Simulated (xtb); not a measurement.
# C$_{4}$H$_{4}$F$_{2}$: frequency calculation (part 1 of 2)

C$_{4}$H$_{4}$F$_{2}$, computed with GFN2-xTB (xtb 6.7.1).

The geometry was optimised with GFN2-xTB.

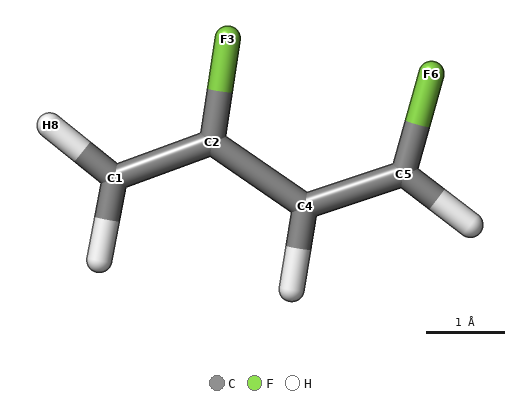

Figure 1. The structure (stick view, seen on its broad side; atoms are numbered from 1 in the order of the input). Bond lengths as drawn: C–C 1.33 to 1.45 Å, C–F 1.33 to 1.35 Å and C–H 1.07 to 1.08 Å.

**The input (mol.coord)**
```
$coord
     -0.530691787579     -3.290013182973      1.185179533582  c
     -0.007899055201     -0.835277844346      1.084740590058  c
      0.606545394221      0.378927882510      3.237252029574  f
     -0.039022844474      0.696061720745     -1.187144848751  c
      0.471845716058      3.151760819696     -1.362322460504  c
      1.106831488455      4.606642065784      0.590747283819  f
     -1.027727552878     -4.321142242876     -0.488059566207  h
     -0.467745010367     -4.298919063650      2.946309795427  h
     -0.532883869883     -0.295439782324     -2.896213155863  h
      0.420709727125      4.207437421957     -3.110470303873  h
$end
```

**File xtb.inp**
```
$hess
   step=0.002
$end
```

Machine: 1 thread of Intel Xeon @ 2.70GHz, 189 GiB of memory available, shared host.

Launched with:
```bash
xtb mol.coord --gfn 2 --hess -I xtb.inp --parallel 1 > xtb.out 2> xtb.err
```

**Log**
```
* xtb version 6.7.1
   ID    Z sym.   atoms
    1    6 c      1, 2, 4, 5
    2    9 f      3, 6
    3    1 h      7-10

           -------------------------------------------------
          |                Calculation Setup                |
           -------------------------------------------------

          program call               : xtb mol.coord --gfn 2 --hess -I xtb.inp --parallel 1
          coordinate file            : mol.coord
          omp threads                :                     1

           -------------------------------------------------
          |                 G F N 2 - x T B                 |
           -------------------------------------------------

      * Hamiltonian:
        H0-scaling (s, p, d)           1.850000    2.230000    2.230000
        zeta-weighting                 0.500000
      * Dispersion:
        s8                             2.700000
        a1                             0.520000
        a2                             5.000000
        s9                             5.000000
      * Repulsion:
        kExp                           1.500000    1.000000
        rExp                           1.000000
      * Coulomb:
        alpha                          2.000000
        third order                    shell-resolved
        anisotropic                    true
        a3                             3.000000
        a5                             4.000000
        cn-shift                       1.200000
        cn-exp                         4.000000
        max-rad                        5.000000

          ...................................................
          :                      SETUP                      :
          :.................................................:
          :  # basis functions                  28          :
          :  # atomic orbitals                  28          :
          :  # shells                           16          :
          :  # electrons                        34          :
          :  max. iterations                   250          :
          :  Hamiltonian                  GFN2-xTB          :
          :  restarted?                      false          :
          :  GBSA solvation                  false          :
          :  PC potential                    false          :
          :  electronic temp.          300.0000000     K    :
          :  accuracy                    1.0000000          :
          :  -> integral cutoff          0.2500000E+02      :
          :  -> integral neglect         0.1000000E-07      :
          :  -> SCF convergence          0.1000000E-05 Eh   :
          :  -> wf. convergence          0.1000000E-03 e    :
          :  Broyden damping             0.4000000          :
          :  net charge                          0          :
          :  unpaired electrons                  0          :
          ...................................................

 iter      E             dE          RMSdq      gap      omega  full diag
   1    -20.1737381 -0.201737E+02  0.508E+00    3.85       0.0  T
   2    -20.1885151 -0.147771E-01  0.382E+00    3.53       1.0  T
   3    -20.2107374 -0.222223E-01  0.209E+00    3.68       1.0  T
   4    -20.2225384 -0.118010E-01  0.489E-01    3.57       1.0  T
   5    -20.2231386 -0.600120E-03  0.884E-02    3.59       1.0  T
   6    -20.2231444 -0.586492E-05  0.436E-02    3.59       1.0  T
   7    -20.2231495 -0.506631E-05  0.252E-02    3.59       1.3  T
   8    -20.2231511 -0.166409E-05  0.895E-03    3.59       3.5  T
   9    -20.2231513 -0.181488E-06  0.143E-03    3.59      22.1  T
  10    -20.2231513 -0.314288E-08  0.554E-04    3.59      57.1  T
  11    -20.2231513 -0.789470E-09  0.127E-04    3.59     248.3  T

   *** convergence criteria satisfied after 11 iterations ***

         #    Occupation            Energy/Eh            Energy/eV
      -------------------------------------------------------------
         1        2.0000           -0.8298706             -22.5819
       ...           ...                  ...                  ...
        11        2.0000           -0.5259293             -14.3113
        12        2.0000           -0.5055829             -13.7576
        13        2.0000           -0.4872157             -13.2578
        14        2.0000           -0.4797008             -13.0533
        15        2.0000           -0.4577509             -12.4560
        16        2.0000           -0.4571491             -12.4397
        17        2.0000           -0.4083110             -11.1107 (HOMO)
        18                         -0.2763579              -7.5201 (LUMO)
        19                         -0.1695322              -4.6132
        20                          0.0378539               1.0301
        21                          0.0663582               1.8057
        22                          0.0821619               2.2357
       ...                                ...                  ...
        28                          0.6400219              17.4159
      -------------------------------------------------------------
                  HL-Gap            0.1319531 Eh            3.5906 eV
             Fermi-level           -0.3423344 Eh           -9.3154 eV

 SCC (total)                   0 d,  0 h,  0 min,  0.005 sec
 SCC setup                      ...        0 min,  0.000 sec (  1.778%)
 Dispersion                     ...        0 min,  0.000 sec (  1.093%)
 classical contributions        ...        0 min,  0.000 sec (  0.283%)
 integral evaluation            ...        0 min,  0.001 sec ( 14.820%)
 iterations                     ...        0 min,  0.002 sec ( 49.073%)
 molecular gradient             ...        0 min,  0.001 sec ( 30.768%)
 printout                       ...        0 min,  0.000 sec (  2.044%)

         :::::::::::::::::::::::::::::::::::::::::::::::::::::
         ::                     SUMMARY                     ::
         :::::::::::::::::::::::::::::::::::::::::::::::::::::
         :: total energy             -20.005836744663 Eh    ::
         :: gradient norm              0.000045671411 Eh/a0 ::
         :: HOMO-LUMO gap              3.590626605811 eV    ::
         ::.................................................::
         :: SCC energy               -20.223150459019 Eh    ::
         :: -> isotropic ES            0.022842782167 Eh    ::
         :: -> anisotropic ES          0.001201127413 Eh    ::
         :: -> anisotropic XC         -0.000488021147 Eh    ::
         :: -> dispersion             -0.004948937554 Eh    ::
         :: repulsion energy           0.217313714356 Eh    ::
         :: add. restraining           0.000000000000 Eh    ::
         :: total charge              -0.000000000000 e     ::
         :::::::::::::::::::::::::::::::::::::::::::::::::::::

           -------------------------------------------------
          |                Numerical Hessian                |
           -------------------------------------------------
step length          :   0.00200
SCC accuracy         :   0.30000
Hessian scale factor :   1.00000
frozen atoms in %    :   0.00000    0
RMS gradient         :   0.00005
estimated CPU  time      0.00 min

writing file <hessian>.

 projected vibrational frequencies (cm⁻¹)
eigval :       -0.00     0.00     0.00     0.00     0.00     0.00
eigval :       63.87   155.18   312.14   332.65   423.87   591.93
eigval :      695.51   731.94   794.78   859.97   864.41   870.73
eigval :      933.27  1038.57  1214.52  1248.52  1322.33  1376.58
eigval :     1663.89  1678.73  3073.73  3117.80  3138.90  3179.09
           -------------------------------------------------
          |                Property Printout                |
           -------------------------------------------------

    * Orbital Energies and Occupations

         #    Occupation            Energy/Eh            Energy/eV
      -------------------------------------------------------------
         1        2.0000           -0.8298713             -22.5819
       ...           ...                  ...                  ...
         5        2.0000           -0.6092768             -16.5793
         6        2.0000           -0.5820778             -15.8391
         7        2.0000           -0.5631478             -15.3240
         8        2.0000           -0.5583584             -15.1937
         9        2.0000           -0.5433350             -14.7849
        10        2.0000           -0.5272210             -14.3464
        11        2.0000           -0.5259288             -14.3113
        12        2.0000           -0.5055826             -13.7576
        13        2.0000           -0.4872157             -13.2578
        14        2.0000           -0.4797004             -13.0533
        15        2.0000           -0.4577505             -12.4560
        16        2.0000           -0.4571487             -12.4396
        17        2.0000           -0.4083108             -11.1107 (HOMO)
        18                         -0.2763579              -7.5201 (LUMO)
        19                         -0.1695321              -4.6132
        20                          0.0378541               1.0301
        21                          0.0663581               1.8057
        22                          0.0821617               2.2357
        23                          0.1689120               4.5963
        24                          0.1880098               5.1160
        25                          0.3338152               9.0836
        26                          0.3974356              10.8148
        27                          0.5441331              14.8066
        28                          0.6400219              17.4159
      -------------------------------------------------------------
                  HL-Gap            0.1319529 Eh            3.5906 eV
             Fermi-level           -0.3423344 Eh           -9.3154 eV

     #   Z          covCN         q      C6AA      α(0)
     1   6 c        2.843    -0.117    30.950     9.117
     2   6 c        2.748     0.182    24.090     8.037
     3   9 f        0.789    -0.212    11.357     3.981
     4   6 c        2.895    -0.065    29.621     8.923
     5   6 c        2.695     0.136    25.013     8.185
     6   9 f        0.786    -0.183    11.056     3.928
     7   1 h        0.926     0.060     2.194     2.316
     8   1 h        0.926     0.073     2.053     2.240
     9   1 h        0.926     0.067     2.114     2.274
    10   1 h        0.926     0.057     2.229     2.335

 Mol. C6AA /au·bohr⁶  :       1106.031200
 Mol. C8AA /au·bohr⁸  :      25487.127455
 Mol. α(0) /au        :         51.336510

Wiberg/Mayer (AO) data.
largest (>0.10) Wiberg bond orders for each atom

 ---------------------------------------------------------------------------
     #   Z sym  total        # sym  WBO       # sym  WBO       # sym  WBO
```

The xtb run behind this (10 atoms in its input) took 0.24 s of wall time on one thread of Intel Xeon at 2.7 GHz. The machine was shared with other jobs.
